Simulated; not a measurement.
## 3-layer blue phosphorene (AB) in a perpendicular field

Aim: how the 3-layer blue phosphorene (AB) screens a field along its normal, and what the field does to its bands. A positive field points along +c.

Calculated with an electronic-structure code; plane-wave DFT, PBE-D3(BJ), built-in PAW.

### 1. Starting point

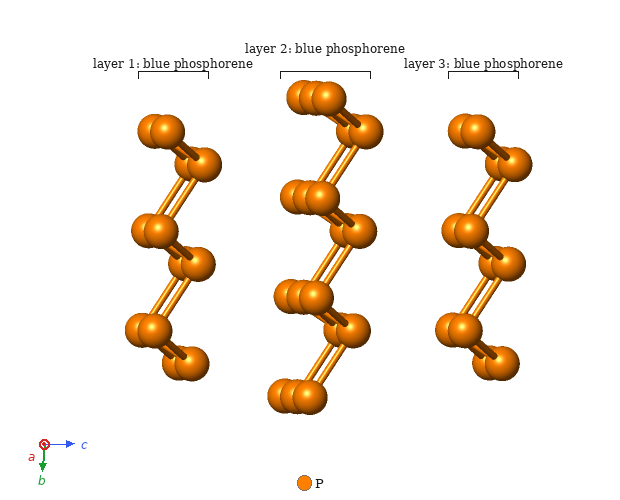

The cell as given, from the side, with the c axis across the page (phosphorus orange). 2×3×1 cells are drawn. Bonds to atoms that aren't drawn are left out. Some periodic images of atoms are drawn too.

The cell holds 6 atoms: 6 P. Cell: a = 3.280 Å, b = 3.280 Å, c = 51.220 Å, α = 90.0°, β = 90.0°, γ = 120.0°. Regions: layer 1: blue phosphorene, 2 atoms (2 P); layer 2: blue phosphorene, 2 atoms (2 P); layer 3: blue phosphorene, 2 atoms (2 P). Vacuum lies along c.

### 2. Relaxing the slab

The starting cell is a guess, so the in-plane lattice and the atoms are relaxed first, with the slab cut off from its images along the normal.

input.yaml reads:

```yaml
crystal:
  lattice:
    - [3.28, 0.0, 0.0]
    - [-1.64, 2.8405633244, 0.0]
    - [0.0, 0.0, 51.2200000002]
  atoms:
    - { symbol: P, position: [0.6666666667, 0.3333333333, 0.4012104647] }
    - { symbol: P, position: [0.3333333333, 0.6666666667, 0.4254197579] }
    - { symbol: P, position: [0.0, 0.0, 0.4878953534] }
    - { symbol: P, position: [0.6666666667, 0.3333333333, 0.5121046466] }
    - { symbol: P, position: [0.6666666667, 0.3333333333, 0.5745802421] }
    - { symbol: P, position: [0.3333333333, 0.6666666667, 0.5987895353] }
  periodic: [true, true, false]
kpoints:
  mp_grid: { grid: [12, 12, 1] }
hamiltonian:
  xc: pbe
  dispersion: d3bj
scf:
  occupations: { method: fermi_dirac, width: 0.05 }
  convergence: { dr2_threshold: 1.0e-09 }
relax:
  f_tol: 0.004
  max_steps: 90
  cell: {}
output:
  write_potential: true
  write_density: true
  volumetric_format: npy
```

The run is started by

```bash
> dft run input.yaml --threads 2 --pin off --max-ram 4096MiB --backend cpu --events-out ev --progress --plain --runs-dir out
```

Numbers of over 12 decimals in the logs are rounded to 6 here.

What it wrote:

```text
Warning: relax.cell: scf.convergence.dr2_threshold = 1e-9 eV is looser than the 1.48216071421e-10 eV advised for a relaxation that steers and ends on the stress (1e-10 eV for each atom of the cell: 6, times the square of relax.cell.stress_2d_tol = 0.05 N/m over 20.1 Å (the atoms' height at the walk's start and 5 Å past either face), 2.485e-2 GPa, over a crystal's default 0.05). What an SCF threshold leaves in a stress goes as its square root, and in the free energy as the threshold itself, and one threshold admits the most on a small cell: [figures from the program's tests cut] Set scf.convergence.dr2_threshold to 1.48216071421e-10 eV or tighter. [rest of the remark cut]
Engine: dft, x86_64-unknown-linux-gnu
Pseudopotentials: kind: paw
Pseudopotential: P, paw, valence charge 5, recommended cutoff 420 eV (normal), P.paw
Functional definition: PBE
  parameter kappa = 0.804
  parameter beta = 0.066725
  exchange = pbe_x(kappa = kappa, mu = beta*pi^2/3)
  correlation = pbe_c(beta = beta)
Crystal: 6 atoms, lattice volume = 477.219 Å³
Basis set: ecut = 420 eV, 9507 PW (Γ), exchange–correlation on 48×48×720 points (8 copies of the dense FFT grid, shifted against one another)
Bands: 21, of which v1, the nominal top of the filled ones, is band 15 counted from 1 (14 counted from 0)
Symmetry: 6 space group operations
Space group: P3m1 (ITA 156), of the structure as read, at distance tolerance 7.8e-5 Å
k-points: 19 of 144 (time reversal used)
Non-local potential: P, projectors of the file, l = 0: 2, l = 1: 2, l = 2: 2
PAW form: soft (Blöchl's): semilocal exchange-correlation on the pseudo side does not see the compensation charge
PAW one-centre angular grid: P, 110 points (default); XC on 64 Gauss nodes
Initial density: superposition of atomic densities (neutral atoms: chi_scale 0, normalization atom), corrected by the library's trained network
Initial wavefunctions: pseudopotential atomic-orbital guess
Functional: x = pbe(κ = 0.804, μ = 0.219515), c = pbe(β = 0.066725)
SCF iter   1: F=—  HF=-4535.399098 eV  |F-HF|=—  |Δ(HF+E_count)|=         —  Δρ=1.28e-3  dr2=3.57e-2  ethr=1.77e-3  ⟨swp⟩=13.4  Hψ=3813  notcnv=0
preconditioner: auto → LDOS  [insulator: Δε(μ)=0.404 eV  Ē_g=8.744 eV  σ=0.050 eV  W_gap=0.96  n_scr=28 (ndim 8)  ℏωp=9.3 eV  f_vac=0.717  D(μ)=0.12/eV (n_scr^D=2)  ε∞_Penn≈2.1  β→1.0]
SCF iter   2: F=—  HF=-4535.407399 eV  |F-HF|=—  |Δ(HF+E_count)|=   8.30e-3  Δρ=1.39e-3  dr2=8.81e-2  ethr=1.19e-4  ⟨swp⟩=4.6  Hψ=1183  notcnv=0  defer=9
SCF iter   3: F=—  HF=-4535.398114 eV  |F-HF|=—  |Δ(HF+E_count)|=   9.29e-3  Δρ=7.49e-4  dr2=1.88e-2  ethr=1.19e-4  ⟨swp⟩=3.8  Hψ=869  notcnv=0  defer=9
SCF iter   4: F=—  HF=-4535.395697 eV  |F-HF|=—  |Δ(HF+E_count)|=   2.42e-3  Δρ=1.64e-4  dr2=1.06e-3  ethr=6.27e-5  ⟨swp⟩=2.3  Hψ=569  notcnv=0  defer=9
SCF iter   5: F=—  HF=-4535.395608 eV  |F-HF|=—  |Δ(HF+E_count)|=   8.89e-5  Δρ=5.88e-5  dr2=1.51e-4  ethr=3.54e-6  ⟨swp⟩=2.9  Hψ=752  notcnv=0  defer=9
SCF iter   6: F=—  HF=-4535.395594 eV  |F-HF|=—  |Δ(HF+E_count)|=   1.37e-5  Δρ=1.64e-5  dr2=1.41e-5  ethr=5.02e-7  ⟨swp⟩=2.6  Hψ=629  notcnv=0  defer=9
SCF iter   7: F=—  HF=-4535.395592 eV  |F-HF|=—  |Δ(HF+E_count)|=   1.54e-6  Δρ=7.55e-6  dr2=1.90e-6  ethr=4.69e-8  ⟨swp⟩=2.7  Hψ=692  notcnv=0  defer=9
SCF iter   8: F=—  HF=-4535.395541 eV  |F-HF|=—  |Δ(HF+E_count)|=   5.10e-5  Δρ=3.46e-6  dr2=1.22e-6  ethr=6.34e-9  ⟨swp⟩=3.1  Hψ=731  notcnv=0  defer=7
SCF iter   9: F=—  HF=-4535.395541 eV  |F-HF|=—  |Δ(HF+E_count)|=   9.85e-8  Δρ=1.18e-6  dr2=9.53e-8  ethr=4.07e-9  ⟨swp⟩=2.1  Hψ=453  notcnv=0  defer=7
SCF iter  10: F=—  HF=-4535.395541 eV  |F-HF|=—  |Δ(HF+E_count)|=   2.24e-9  Δρ=6.66e-7  dr2=6.07e-9  ethr=3.18e-10  ⟨swp⟩=2.8  Hψ=676  notcnv=0  defer=7
SCF iter  11: F=-4535.395541 eV  HF=-4535.395541 eV  |F-HF|=1.20e-10  |Δ(HF+E_count)|=   2.47e-9  Δρ=2.00e-7  dr2=8.49e-10  ethr=3.33e-12  ⟨swp⟩=9.5  Hψ=3613  notcnv=0
SCF 1 converged in 11 iterations: F = -4535.395541 eV  dr2 = 8.49e-10
  greatest PAW one-centre occupation: 0.821 electrons in one spin orbital (limit 2), on the P atom at site 4 (counted from 0), in its partial waves of l = 0
relax step   1: F+E_penalty+E_count = -4535.39554133 eV  Δ(F+E_penalty+E_count) = +0.000e0 eV  max|allowed force component| = 3.995e-1 eV/Å  Δτ_max = 0.0000 Å  P = -1.787 N/m  Ω = 477.219 Å³  fix = [c, alpha, beta]  reactions: c -0.000 N/m  (11 SCF iters, accepted)
Crystal: 6 atoms, lattice volume = 473.618 Å³
Basis set: ecut = 420 eV, 9447 PW (Γ), exchange–correlation on 48×48×720 points (8 copies of the dense FFT grid, shifted against one another)
Initial density: handed on by an earlier stage of this run
Initial wavefunctions: those handed on with the density
iter 1 solved again at ethr=3.30e-4 eV; its pass at ethr=3.10e-3 eV (dr2=9.90e-2 eV) is discarded
SCF iter   1: F=—  HF=-4535.488449 eV  |F-HF|=—  |Δ(HF+E_count)|=         —  Δρ=6.23e-3  dr2=1.00e-1  ethr=3.30e-4  ⟨swp⟩=2.3  Hψ=4283  notcnv=0  defer=1
preconditioner: auto → Resta (q_TF=auto, 1.723 Å⁻¹)  ε∞=2.1  [insulator: Δε(μ)=0.580 eV  Ē_g=8.792 eV  σ=0.050 eV  W_gap=0.99  n_scr=28 (ndim 8)  ℏωp=9.3 eV  f_vac=0.710  D(μ)=0.02/eV (n_scr^D=0)  ε∞_Penn≈2.1  vacuum switching on, ρ_ref=5.6e-3 e/Å³]
SCF iter   2: F=—  HF=-4535.485431 eV  |F-HF|=—  |Δ(HF+E_count)|=   3.02e-3  Δρ=3.17e-3  dr2=3.17e-2  ethr=3.30e-4  ⟨swp⟩=2.7  Hψ=625  notcnv=0
SCF iter   3: F=—  HF=-4535.491320 eV  |F-HF|=—  |Δ(HF+E_count)|=   5.89e-3  Δρ=1.50e-3  dr2=5.16e-2  ethr=1.06e-4  ⟨swp⟩=4.1  Hψ=906  notcnv=0  defer=3
SCF iter   4: F=—  HF=-4535.486362 eV  |F-HF|=—  |Δ(HF+E_count)|=   4.96e-3  Δρ=2.86e-4  dr2=2.53e-3  ethr=1.06e-4  ⟨swp⟩=2.7  Hψ=680  notcnv=0  defer=4
SCF iter   5: F=—  HF=-4535.486163 eV  |F-HF|=—  |Δ(HF+E_count)|=   2.00e-4  Δρ=1.86e-4  dr2=3.63e-4  ethr=8.44e-6  ⟨swp⟩=2.8  Hψ=795  notcnv=0  defer=3
SCF iter   6: F=—  HF=-4535.486192 eV  |F-HF|=—  |Δ(HF+E_count)|=   2.97e-5  Δρ=7.11e-5  dr2=9.18e-5  ethr=1.21e-6  ⟨swp⟩=2.8  Hψ=793  notcnv=0
SCF iter   7: F=—  HF=-4535.486184 eV  |F-HF|=—  |Δ(HF+E_count)|=   8.60e-6  Δρ=3.91e-5  dr2=2.41e-5  ethr=3.06e-7  ⟨swp⟩=2.4  Hψ=591  notcnv=0
SCF iter   8: F=—  HF=-4535.486181 eV  |F-HF|=—  |Δ(HF+E_count)|=   2.83e-6  Δρ=1.22e-5  dr2=1.24e-6  ethr=8.04e-8  ⟨swp⟩=2.6  Hψ=681  notcnv=0
SCF iter   9: F=—  HF=-4535.486137 eV  |F-HF|=—  |Δ(HF+E_count)|=   4.44e-5  Δρ=2.97e-6  dr2=5.13e-8  ethr=4.14e-9  ⟨swp⟩=3.1  Hψ=820  notcnv=0
SCF iter  10: F=—  HF=-4535.486137 eV  |F-HF|=—  |Δ(HF+E_count)|=   1.06e-7  Δρ=7.41e-7  dr2=3.76e-9  ethr=1.71e-10  ⟨swp⟩=3.2  Hψ=853  notcnv=0
[...]
SCF iter   5: F=—  HF=-4535.498767 eV  |F-HF|=—  |Δ(HF+E_count)|=   5.70e-5  Δρ=1.24e-4  dr2=7.41e-4  ethr=1.07e-6  ⟨swp⟩=3.3  Hψ=852  notcnv=0  defer=2
SCF iter   6: F=—  HF=-4535.498693 eV  |F-HF|=—  |Δ(HF+E_count)|=   7.43e-5  Δρ=2.19e-5  dr2=1.16e-5  ethr=1.07e-6  ⟨swp⟩=2.2  Hψ=574  notcnv=0
SCF iter   7: F=—  HF=-4535.498691 eV  |F-HF|=—  |Δ(HF+E_count)|=   2.03e-6  Δρ=1.59e-5  dr2=8.19e-6  ethr=3.88e-8  ⟨swp⟩=3.1  Hψ=840  notcnv=0
SCF iter   8: F=—  HF=-4535.498690 eV  |F-HF|=—  |Δ(HF+E_count)|=   9.50e-7  Δρ=6.31e-6  dr2=1.76e-7  ethr=2.73e-8  ⟨swp⟩=2.4  Hψ=538  notcnv=0
SCF iter   9: F=—  HF=-4535.498643 eV  |F-HF|=—  |Δ(HF+E_count)|=   4.69e-5  Δρ=2.36e-6  dr2=7.20e-8  ethr=5.87e-10  ⟨swp⟩=3.2  Hψ=912  notcnv=0
SCF iter  10: F=—  HF=-4535.498643 eV  |F-HF|=—  |Δ(HF+E_count)|=   6.85e-9  Δρ=5.78e-7  dr2=3.92e-9  ethr=2.40e-10  ⟨swp⟩=2.8  Hψ=737  notcnv=0
SCF iter  11: F=-4535.498643 eV  HF=-4535.498643 eV  |F-HF|=1.27e-11  |Δ(HF+E_count)|=  8.19e-10  Δρ=1.06e-7  dr2=9.86e-11  ethr=3.33e-12  ⟨swp⟩=12.4  Hψ=3379  notcnv=0
SCF 3 converged in 11 iterations: F = -4535.498643 eV  dr2 = 9.86e-11
relax step   3: F+E_penalty+E_count = -4535.49864303 eV  Δ(F+E_penalty+E_count) = -1.251e-2 eV  max|allowed force component| = 1.490e-1 eV/Å  Δτ_max = 0.1428 Å  P = +0.265 N/m  Ω = 469.859 Å³  energy of the carried Pulay correction = +2.408e-4 eV  fix = [c, alpha, beta]  reactions: c +0.000 N/m  (11 SCF iters, accepted)
[...]
relax step   4: F+E_penalty+E_count = -4535.50640232 eV  Δ(F+E_penalty+E_count) = -7.759e-3 eV  max|allowed force component| = 1.146e-1 eV/Å  Δτ_max = 0.1958 Å  P = -0.357 N/m  Ω = 471.435 Å³  energy of the carried Pulay correction = +1.889e-4 eV  fix = [c, alpha, beta]  reactions: c -0.000 N/m  (11 SCF iters, accepted)
[...]
relax step   5: F+E_penalty+E_count = -4535.50786668 eV  Δ(F+E_penalty+E_count) = -1.464e-3 eV  max|allowed force component| = 1.006e-2 eV/Å  Δτ_max = 0.0225 Å  P = +0.052 N/m  Ω = 469.283 Å³  energy of the carried Pulay correction = +2.597e-4 eV  fix = [c, alpha, beta]  reactions: c +0.000 N/m  (10 SCF iters, accepted)
[...]
relax step   6: F+E_penalty+E_count = -4535.50789213 eV  Δ(F+E_penalty+E_count) = -2.546e-5 eV  max|allowed force component| = 1.985e-3 eV/Å  Δτ_max = 0.0068 Å  P = +0.007 N/m  Ω = 469.509 Å³  energy of the carried Pulay correction = +2.523e-4 eV  fix = [c, alpha, beta]  reactions: c +0.000 N/m  (9 SCF iters, accepted)
Initial wavefunctions: pseudopotential atomic-orbital guess (no wavefunctions were taken with the density)
iter 1 solved again at ethr=1.72e-7 eV; its pass at ethr=3.10e-3 eV (dr2=5.16e-5 eV) is discarded
SCF iter   1: F=—  HF=-4535.507730 eV  |F-HF|=—  |Δ(HF+E_count)|=         —  Δρ=5.83e-6  dr2=1.53e-8  ethr=1.72e-7  ⟨swp⟩=5.8  Hψ=5837  notcnv=0
eigensolver tolerance schedule: the retry pair's looser diagonalisation over-reported the residual by 3375.60 of it (diagonalisation noise at 0.23 of the residual, at the tolerance the schedule requests for it); recorded, not acted on — ethr = c·dr2/N_el stays at c = 1.0e-1
SCF iter   2: F=—  HF=-4535.507681 eV  |F-HF|=—  |Δ(HF+E_count)|=   4.88e-5  Δρ=2.95e-6  dr2=3.80e-9  ethr=5.10e-11  ⟨swp⟩=5.1  Hψ=1393  notcnv=0
SCF iter   3: F=—  HF=-4535.507682 eV  |F-HF|=—  |Δ(HF+E_count)|=   4.32e-8  Δρ=4.61e-7  dr2=3.52e-9  ethr=3.33e-12  ⟨swp⟩=15.8  Hψ=3799  notcnv=0
SCF iter   4: F=-4535.507682 eV  HF=-4535.507682 eV  |F-HF|=4.11e-10  |Δ(HF+E_count)|=  1.54e-10  Δρ=1.90e-7  dr2=6.44e-10  ethr=3.33e-12  ⟨swp⟩=8.4  Hψ=2821  notcnv=0
SCF 7 converged in 4 iterations: F = -4535.507682 eV  dr2 = 6.44e-10
relax step   7: F+E_penalty+E_count = -4535.50768152 eV  Δ(F+E_penalty+E_count) = +2.106e-4 eV  max|allowed force component| = 1.940e-3 eV/Å  Δτ_max = 0.0000 Å  P = -0.000 N/m  Ω = 469.509 Å³  fix = [c, alpha, beta]  reactions: c -0.000 N/m  stress off target by 4.79e-4 N/m on what of the cell is left free  SCF on the basis re-selected at this cell (its energy is not comparable with the rows above)  (4 SCF iters)
basis re-selected at this cell: Δ(F+E_penalty+E_count) = +2.106e-4 eV, ΔP = -0.008 N/m vs the last step (what re-selecting the basis moved, of the pressure what is left beyond the Pulay correction that the steps carried, after the strain that the cell walked since its last selection, with what the two solves' SCF thresholds leave and, on support functions, any second-order correction that the steps lacked; it is no m [...]
WARN: The output density's exchange-correlation potential varies sharply where the density is thin. Do not read a vacuum level from v_tot or v_xc, or from such a field of the output density. On a cell that repeats whose density bears no net charge and no dipole along the vacuum's axis use v_es (v_loc + v_h of the components); under efield.dipole_correction with no amplitude use v_es + v_field, which holds any externa [...]
SCF converged after 4 iterations
Free energy (F): -4535.507682 eV
Harris-Foulkes:  -4535.507682 eV  (|F-HF|=4.11e-10)
Internal energy: -4535.507673 eV  (E = F + TS)
E sigma→0 (E₀):  -4535.507677 eV
Entropy (-TS):   -0.000009 eV (-0.001 meV/atom)
Fermi energy:    -4.956554 eV
--- Per-component energies (eV) ---
  E_band       = -342.719699
  E_kinetic    = 418.468667
  E_local      = -73057.007576  (includes V_loc(G=0)·N_el)
  E_nonlocal   = 204.238276
  E_hartree    = 36249.116873
  E_xc         = -366.607695
  E_vxc        = -361.374280  (∫ρ·V_xc dr)
  E_paw        = -3416.091791  (= ΣΔE_a)
  E_vpaw       = -45.277312  (= ΣTr[D̂ρ^β])
  E_aug_tail   = 0.000020  (compensation charges beyond the density's cutoff)
  E_ewald      = 35434.018365
  E_disp       = -1.642811  (pairwise vdW)
  E_smearing   = -0.000009  (= −TS)
  E_closure    = -0.000000  (closes the sum)
  Σ components = -4535.507682   (vs F -4535.507682, Δ=0.00e0)
--- Forces (eV/Å), atoms counted from 1 ---
  atom   1  P     -0.00000000     0.00000000    -0.00101821
  atom   2  P      0.00000000    -0.00000000     0.00154875
  atom   3  P     -0.00000000     0.00000000    -0.00006204
  atom   4  P      0.00000000    -0.00000000    -0.00193977
  atom   5  P     -0.00000000     0.00000000     0.00182301
  atom   6  P      0.00000000    -0.00000000    -0.00034834
  max |Σ_I F_I| component: 3.40e-6 eV/Å
--- 2D stress c σ (N/m, compression-positive) ---
       -0.000479      -0.000000      -0.000000
       -0.000000      -0.000479      -0.000000
       -0.000000      -0.000000      -0.000000
  P = ½ c Tr σ = -0.0005 N/m
--- Band table (eV; the first three rows and the last of 19) ---
  k-point 0: bands = [... 11 lower, -6.2330, -6.2144, -6.2144, -5.6018, -2.2558, -2.2558, -2.2285, -2.1890, ... 2 higher]
  k-point 1: bands = [... 11 lower, -6.5069, -6.4827, -6.4707, -5.5566, -2.5597, -2.4950, -2.4575, -1.9342, ... 2 higher]
  k-point 2: bands = [... 11 lower, -7.0303, -7.0211, -6.3764, -5.4935, -3.2387, -3.1763, -3.1393, -1.3089, ... 2 higher]
  k-point 18: bands = [... 11 lower, -8.0091, -7.9437, -7.9254, -7.6654, -4.1092, -4.0969, -4.0392, -1.4295, ... 2 higher]
  the weakly bound empty levels are not read free of the cell's end (no_gap_told)
--- Relaxed structure (6 steps of the walk, 6 accepted, 1 SCFs on fresh bases) ---
  F+E_penalty+E_count = -4535.50768152 eV   max|allowed force component| = 1.940e-3 eV/Å   (the final SCF, on the basis selected at the relaxed cell)
  cell:  # Å, volume = 469.5091 Å³
    - [3.253396, 0.0, 0]
    - [-1.626698, 2.817524, 0]
    - [0, 0, 51.2200000002]
  atoms:
    - { symbol: P, position: [0.666667, 0.333333, 0.395297] }
    - { symbol: P, position: [0.333333, 0.666667, 0.419578] }
    - { symbol: P, position: [-3.162827524022562e-17, -1.8503717076816675e-17, 0.484420] }
    - { symbol: P, position: [0.666667, 0.333333, 0.508701] }
    - { symbol: P, position: [0.666667, 0.333333, 0.583841] }
    - { symbol: P, position: [0.333333, 0.666667, 0.608163] }
```

The job ended after 2.7 min (2 threads of Intel Xeon at 2.50GHz (Skylake/Cascade Lake), shared host; peak memory 0.66 GiB).

The steps of the relaxation:

```tsv
step	energy less that of the first step (eV)	largest force component (eV/Å)	volume (Å³)
1	0.0000	0.3995	477.22
2	-0.0906	0.1550	473.62
3	-0.1031	0.1490	469.86
4	-0.1109	0.1146	471.44
5	-0.1123	0.0101	469.28
6	-0.1124	0.0020	469.51
7*	-0.1121	0.0019	469.51
```

Relaxation steps marked * repeat the geometry before them on a plane-wave basis chosen anew for their cell, so energy and pressure can jump there.

Forces are held to the 6 operations that the run works with; a distortion that breaks them can't arise in this run.

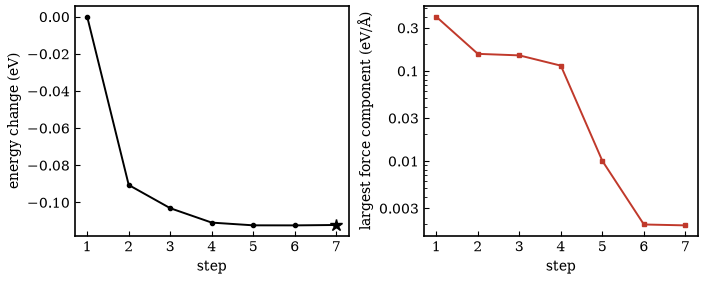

Energy and largest force along the relaxation. Stars mark steps on a basis chosen anew.

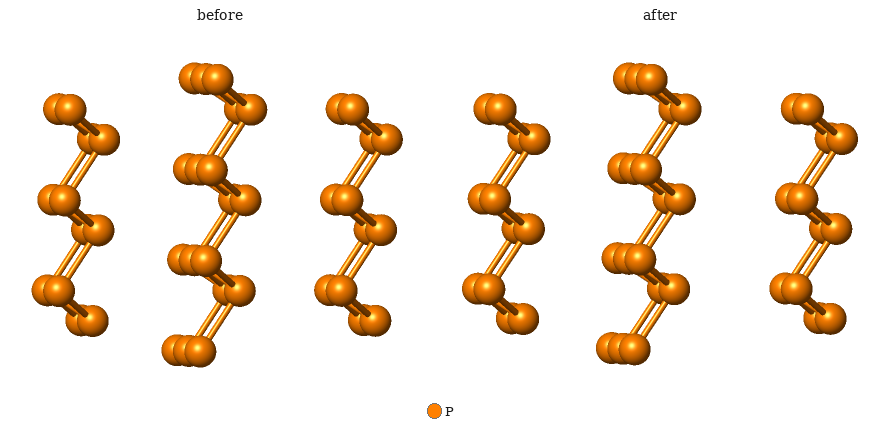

The structure before and after the relaxation, drawn at the same scale. Bonds to atoms that aren't drawn are left out.

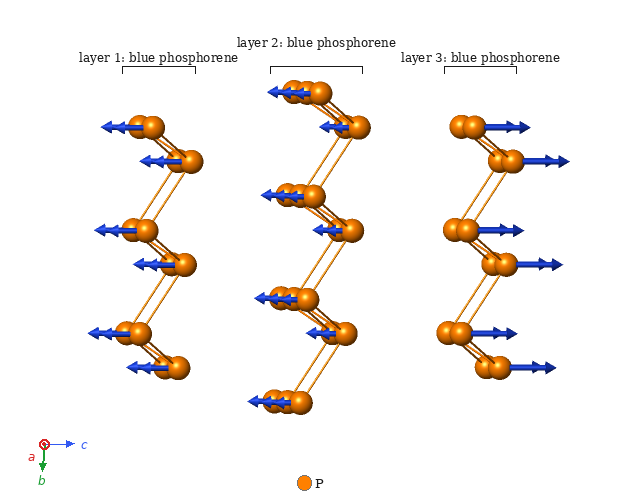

Displacements in the relaxation, exaggerated, measured against the changing cell; the longest in the cell stands for 0.48 Å. Bonds to atoms that aren't drawn are left out. 2×3×1 cells are drawn. Some periodic images of atoms are drawn too.

```tsv
cell as run	before	after	change
a (Å)	3.280	3.253	-0.8 %
b (Å)	3.280	3.253	-0.8 %
```

The atoms that moved most (Å, along periodic axes as changes of fractional coordinates times the final cell, across vacuum about the mean position):

```tsv
atom	dx	dy	dz	length
P6	0.000	0.000	0.480	0.480
P5	0.000	0.000	0.474	0.474
P1	0.000	0.000	-0.303	0.303
P2	0.000	0.000	-0.299	0.299
P3	0.000	0.000	-0.178	0.178
P4	0.000	0.000	-0.174	0.174
```

The relaxed structure:

```xyz
6
Lattice="3.2534 0.0000 0.0000 -1.6267 2.8175 0.0000 0.0000 0.0000 51.2200" Properties=species:S:1:pos:R:3
P     1.6267    0.9392   20.2471
P     0.0000    1.8783   21.4908
P     0.0000    0.0000   24.8120
P     1.6267    0.9392   26.0556
P     1.6267    0.9392   29.9043
P     0.0000    1.8783   31.1501
```

The lattice constant a goes from 3.280 to 3.253 Å.

(Part 1 of 3 ends here.)

[Logs are printed without paths, hosts, clocks, repeated set-up lines and the standing remarks that a program may print on its own settings, such as how far it seeks lower states.]

[Hosts, paths, dates, database ids (printed as entryN), source tags and the programs' standing remarks are cut or masked in the printed files.]

[Maps of the electrostatic potential energy from the program leave out the sawtooth potential of an applied field or a dipole correction, so their vacuum need not be flat; planar profiles and work functions include it.]
